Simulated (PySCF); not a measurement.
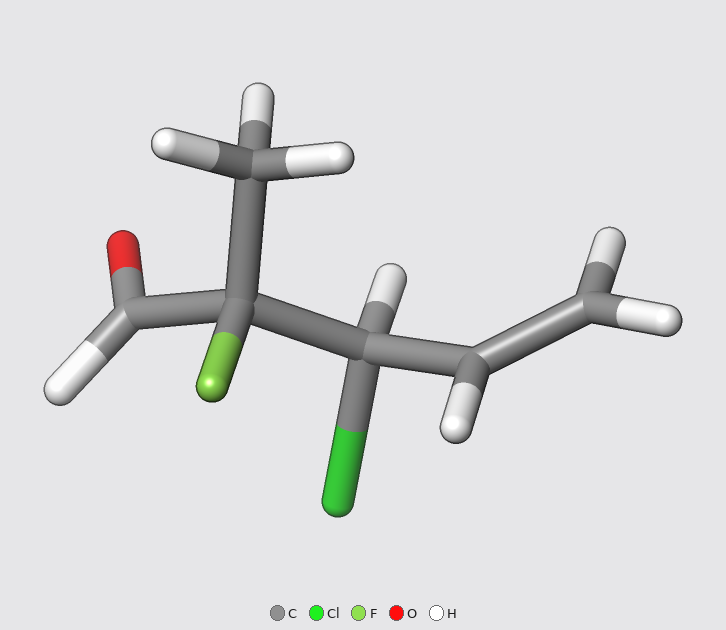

Geometry: an end point of a reaction path computed with GFN2-xTB. Level of theory: PBE0/pcSseg-1, gas phase (PySCF 2.14.0).

What is the HOMO energy (Kohn–Sham orbital)?

−7.82 eV.

Give the LUMO energy (Kohn–Sham orbital) at this level.

−1.27 eV.

Estimate the dipole moment.

2.89 D.

Run time: the PBE0/pcSseg-1 NMR shielding run behind this (17 atoms in its input) took 25 s of wall time on one thread (processor not recorded).
